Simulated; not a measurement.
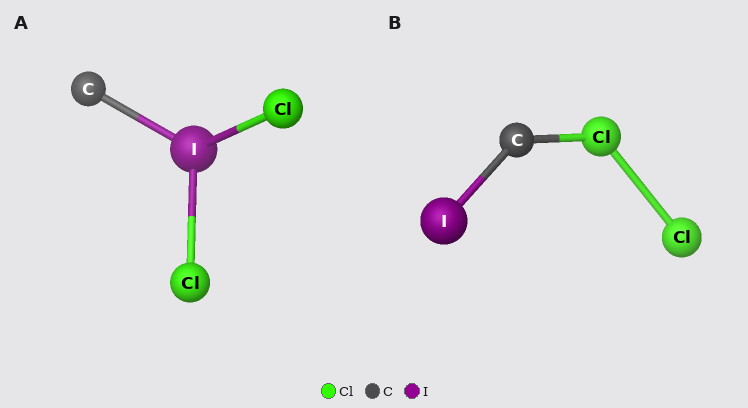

2 stationary structures of one formula. Charge +1, singlet. Geometries: PBE0-D4/def2-TZVP. Electronic energies: r2SCAN-D4/def2-TZVPP, without zero-point energy. No frequency run is at hand to confirm each as a minimum.

### Rank them by energy, lowest first.

B is lowest (Cs); A lies 88.1 kcal/mol above it (Cs).

Of two timed runs behind this (r2SCAN-D4/def2-TZVPP; inputs of 4 atoms), the shorter took 5 s of wall time and the longer 14 s, on 2 threads of AMD EPYC 7R13. The hosts were shared, so the times are rough. The program was a development build.
